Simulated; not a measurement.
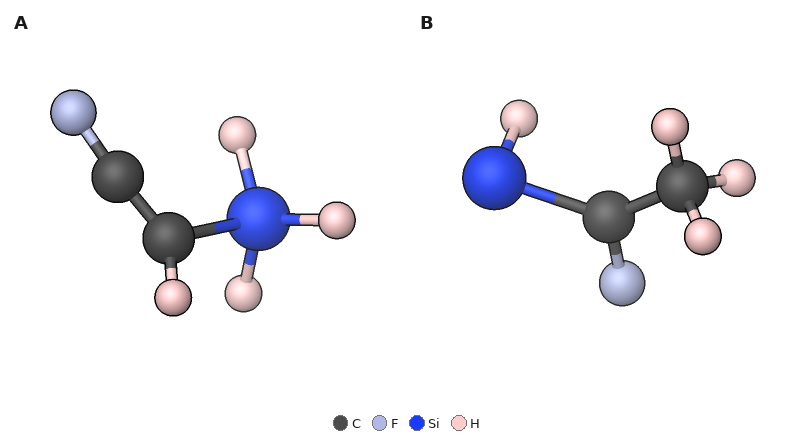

2 stationary structures of one formula. The species has charge +1 and is a spin singlet. Geometries: PBE-D4/def2-SVP. Electronic energies: PBE-D4/def2-SVP, without zero-point energy. No frequency run is at hand to confirm each as a minimum. Each is one conformer, not always the lowest.

**Which is lowest in energy, and by how much?**

B is lowest (C1); A lies 12.5 kcal/mol above it (Cs).

Time and hardware: of two timed runs behind this, the shorter needed 18 s of wall time and the longer 19 s, on 2 threads of Intel Xeon Platinum 8488C. Shared hosts; development build.
